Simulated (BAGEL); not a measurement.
# B3LYP/6-31G(d) (density fitting with cc-pvqz-jkfit, spherical functions) run of C5H9N (tert-butyl isocyanide)

What is the energy change on altering one bond length of C5H9N (tert-butyl isocyanide) at B3LYP/6-31G* (density fitting with cc-pvqz-jkfit, spherical functions)? 

The calculation is run with BAGEL 1.2.2.

4 further runs of the same task are left out: 1 that didn't finish, 3 set aside as unsound or not needed. Runs told in other sessions of the task aren't counted.

### Step 1. Starting point

The species is C5H9N (15 atoms), meant as a singlet with charge 0. SMILES: `[C-]#[N+]C(C)(C)C`. The coordinates come from a PBE0-D4/def2-TZVP relaxation.

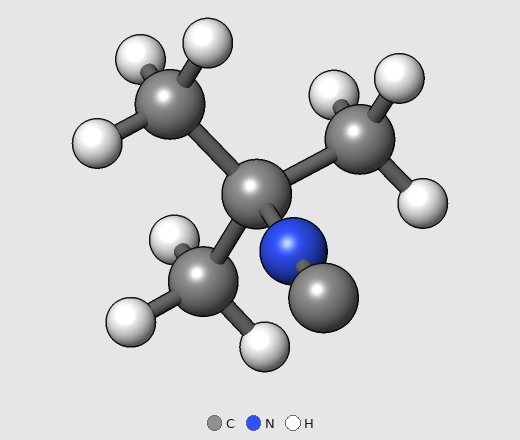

The structure, seen from a chosen angle (carbon grey, nitrogen blue, hydrogen white).

### Step 2. A single-point energy at B3LYP/6-31G(d) (density fitting with cc-pvqz-jkfit, spherical functions)

File input.json:

```json
{ "bagel" : [

{
  "title" : "molecule",
  "basis" : "6-31gs.json",
  "df_basis" : "cc-pvqz-jkfit",
  "angstrom" : true,
  "geometry" : [
    { "atom" : "C", "xyz" : [    2.168250,   -0.396780,    1.696930 ] },
    { "atom" : "N", "xyz" : [    1.260240,   -0.230620,    0.986470 ] },
    { "atom" : "C", "xyz" : [    0.144430,   -0.026440,    0.113090 ] },
    { "atom" : "C", "xyz" : [   -0.963780,   -0.991310,    0.523750 ] },
    { "atom" : "C", "xyz" : [    0.601610,   -0.304940,   -1.315610 ] },
    { "atom" : "C", "xyz" : [   -0.316540,    1.420450,    0.260660 ] },
    { "atom" : "H", "xyz" : [   -0.624320,   -2.025000,    0.442220 ] },
    { "atom" : "H", "xyz" : [   -1.828250,   -0.855120,   -0.128930 ] },
    { "atom" : "H", "xyz" : [   -1.272080,   -0.807830,    1.554130 ] },
    { "atom" : "H", "xyz" : [    0.954940,   -1.332530,   -1.413640 ] },
    { "atom" : "H", "xyz" : [   -0.233440,   -0.155720,   -2.002830 ] },
    { "atom" : "H", "xyz" : [    1.411610,    0.368780,   -1.599140 ] },
    { "atom" : "H", "xyz" : [   -0.619270,    1.625410,    1.288640 ] },
    { "atom" : "H", "xyz" : [   -1.168700,    1.602060,   -0.397140 ] },
    { "atom" : "H", "xyz" : [    0.485310,    2.109590,   -0.008610 ] }
  ]
},
{ "title" : "ks", "xc_func" : "b3lyp" },
{ "title" : "print", "file" : "orbitals.molden", "orbitals" : true }

]}
```

The basis set 6-31G* is read from a file made from the Basis Set Exchange's data (not shown).

Command:

```console
$ BAGEL_NUM_THREADS=1 BAGEL input.json > input.out
```

Log:

```text
* using 1 threads per process

  ===============================================================
  ===============================================================

  *** Geometry ***

  { "atom" : "C", "xyz" : [      4.097399,     -0.749806,      3.206733 ] },
  { "atom" : "N", "xyz" : [      2.381508,     -0.435809,      1.864158 ] },
  { "atom" : "C", "xyz" : [      0.272933,     -0.049964,      0.213709 ] },
  { "atom" : "C", "xyz" : [     -1.821280,     -1.873304,      0.989744 ] },
  { "atom" : "C", "xyz" : [      1.136878,     -0.576253,     -2.486143 ] },
  { "atom" : "C", "xyz" : [     -0.598174,      2.684261,      0.492576 ] },
  { "atom" : "H", "xyz" : [     -1.179794,     -3.826695,      0.835675 ] },
  { "atom" : "H", "xyz" : [     -3.454892,     -1.615943,     -0.243642 ] },
  { "atom" : "H", "xyz" : [     -2.403883,     -1.526577,      2.936880 ] },
  { "atom" : "H", "xyz" : [      1.804575,     -2.518117,     -2.671392 ] },
  { "atom" : "H", "xyz" : [     -0.441138,     -0.294268,     -3.784800 ] },
  { "atom" : "H", "xyz" : [      2.667556,      0.696893,     -3.021937 ] },
  { "atom" : "H", "xyz" : [     -1.170251,      3.071580,      2.435177 ] },
  { "atom" : "H", "xyz" : [     -2.208523,      3.027455,     -0.750486 ] },
  { "atom" : "H", "xyz" : [      0.917103,      3.986547,     -0.016271 ] },

  Number of auxiliary basis functions:     1095

  Since a DF basis is specified, we compute 2- and 3-index integrals:
    o Being stored without compression. Storage requirement is 0.091 GB

  Number of basis functions:      102
  Number of electrons      :       46

    * METHOD: MOLECULE                             1.69

  *** Kohn-Sham DFT ***

    * Removing 33056 points whose weight is below 1.00e-10
    * Grid points: 190534

  === Nuclear Repulsion ===
   231.9093157309

       - DIIS with orbital gradients will be used.

  === KS iteration (b3lyp / 6-31gs.json) ===
      0       -188.18930479          0.22059348           0.90
      1       -211.98250149          0.13508455           0.90
      2       -199.02579014          0.23904090           0.90
      3       -238.09067762          0.11295323           0.90
      4       -244.99790215          0.08220623           0.92
      5       -249.25742953          0.04421987           0.93
      6       -249.51297132          0.04264569           0.93
      7       -250.54105884          0.01397756           0.93
      8       -250.63292691          0.00668514           0.92
      9       -250.65825369          0.00158706           0.93
     10       -250.65968351          0.00031958           0.95
     11       -250.65976708          0.00002578           0.97
     12       -250.65976751          0.00001531           0.97
     13       -250.65976758          0.00001209           0.95
     14       -250.65976767          0.00000037           0.96
     15       -250.65976767          0.00000012           0.96
     16       -250.65976767          0.00000004           0.97
     17       -250.65976767          0.00000002           0.97
     18       -250.65976767          0.00000001           0.98
    * SCF iteration converged.

    * Permanent dipole moment:
           (    1.163619,    -0.212962,     0.910718) a.u.

    * METHOD: KS                                  19.51

    * METHOD: PRINT                                0.03

  ===============================================================
```

Wall time 22 s (1 thread of Arm Neoverse V1, shared host); peak memory 0.88 GiB.

### Step 3. The distorted shape at the same level

File input.json:

```json
{ "bagel": [

{
  "title": "molecule",
  "basis": "6-31gs.json",
  "df_basis": "cc-pvqz-jkfit",
  "angstrom": true,
  "geometry": [
    { "atom": "C", "xyz": [       2.894653,      -0.529707,       2.265294 ] },
    { "atom": "N", "xyz": [       1.260240,      -0.230620,       0.986470 ] },
    { "atom": "C", "xyz": [       0.144430,      -0.026440,       0.113090 ] },
    { "atom": "C", "xyz": [      -0.963780,      -0.991310,       0.523750 ] },
    { "atom": "C", "xyz": [       0.601610,      -0.304940,      -1.315610 ] },
    { "atom": "C", "xyz": [      -0.316540,       1.420450,       0.260660 ] },
    { "atom": "H", "xyz": [      -0.624320,      -2.025000,       0.442220 ] },
    { "atom": "H", "xyz": [      -1.828250,      -0.855120,      -0.128930 ] },
    { "atom": "H", "xyz": [      -1.272080,      -0.807830,       1.554130 ] },
    { "atom": "H", "xyz": [       0.954940,      -1.332530,      -1.413640 ] },
    { "atom": "H", "xyz": [      -0.233440,      -0.155720,      -2.002830 ] },
    { "atom": "H", "xyz": [       1.411610,       0.368780,      -1.599140 ] },
    { "atom": "H", "xyz": [      -0.619270,       1.625410,       1.288640 ] },
    { "atom": "H", "xyz": [      -1.168700,       1.602060,      -0.397140 ] },
    { "atom": "H", "xyz": [       0.485310,       2.109590,      -0.008610 ] }
  ]
},

{
  "title": "ks",
  "xc_func": "b3lyp"
},

{
  "title": "print",
  "file": "orbitals.molden",
  "orbitals": true
}

]}
```

The basis set 6-31G* is read from a file made from the Basis Set Exchange's data (not shown).

Command:

```console
$ BAGEL_NUM_THREADS=1 BAGEL input.json > input.out
```

Log:

```text
* using 1 threads per process

  ===============================================================
  ===============================================================

  *** Geometry ***

  { "atom" : "C", "xyz" : [      5.470101,     -1.001001,      4.280785 ] },
  { "atom" : "N", "xyz" : [      2.381508,     -0.435809,      1.864158 ] },
  { "atom" : "C", "xyz" : [      0.272933,     -0.049964,      0.213709 ] },
  { "atom" : "C", "xyz" : [     -1.821280,     -1.873304,      0.989744 ] },
  { "atom" : "C", "xyz" : [      1.136878,     -0.576253,     -2.486143 ] },
  { "atom" : "C", "xyz" : [     -0.598174,      2.684261,      0.492576 ] },
[... 7 lines of this table left out ...]
  { "atom" : "H", "xyz" : [     -2.208523,      3.027455,     -0.750486 ] },
  { "atom" : "H", "xyz" : [      0.917103,      3.986547,     -0.016271 ] },

  Number of auxiliary basis functions:     1095

  Since a DF basis is specified, we compute 2- and 3-index integrals:
    o Being stored without compression. Storage requirement is 0.091 GB

  Number of basis functions:      102
  Number of electrons      :       46

    * METHOD: MOLECULE                             1.79

  *** Kohn-Sham DFT ***

    * Removing 31885 points whose weight is below 1.00e-10
    * Grid points: 191705

  === Nuclear Repulsion ===
   216.7310190491

       - DIIS with orbital gradients will be used.

  === KS iteration (b3lyp / 6-31gs.json) ===
      0       -191.01762908          0.19636541           0.96
      1       -189.02032052          0.11095535           0.95
      2       -201.59629500          0.20863946           0.97
      3       -230.82588091          0.12366454           0.95
      4       -236.80543650          0.09622070           0.96
      5       -240.73637175          0.07991194           0.95
[... 74 lines of this table left out ...]
     80       -250.32020932          0.00000001           0.99
     81       -250.32020932          0.00000001           0.97
    * SCF iteration converged.

    * Permanent dipole moment:
           (    0.576038,    -0.105441,     0.450987) a.u.

    * METHOD: KS                                  80.84

    * METHOD: PRINT                                0.03

  ===============================================================
```

Run time: 83 s. Hardware: 1 thread of Arm Neoverse V1, shared host; peak memory 0.89 GiB.

### Step 4. What came out

At B3LYP/6-31G* (density fitting with cc-pvqz-jkfit, spherical functions):

```
                                                         quantity          value
                                        first shape: total energy  -250.65977 Eh
                                       first shape: dipole moment         3.79 D
                                         first shape: HOMO energy       -7.76 eV
                                         first shape: LUMO energy        1.32 eV
                                       first shape: HOMO–LUMO gap        9.08 eV
                                    distorted shape: total energy  -250.32021 Eh
                                   distorted shape: dipole moment         1.88 D
                                     distorted shape: HOMO energy       -5.91 eV
                                     distorted shape: LUMO energy       -3.26 eV
                                   distorted shape: HOMO–LUMO gap        2.65 eV
energy change with the C1–N2 bond stretched from 1.165 to 2.097 Å       9.240 eV
```

What this shows: With the C1–N2 bond stretched from 1.165 to 2.097 Å the energy rises by 9.24 eV (213 kcal/mol). The first shape isn't relaxed at this level, so the change isn't measured from a minimum. A restricted reference can't describe the breaking bond well at this length.
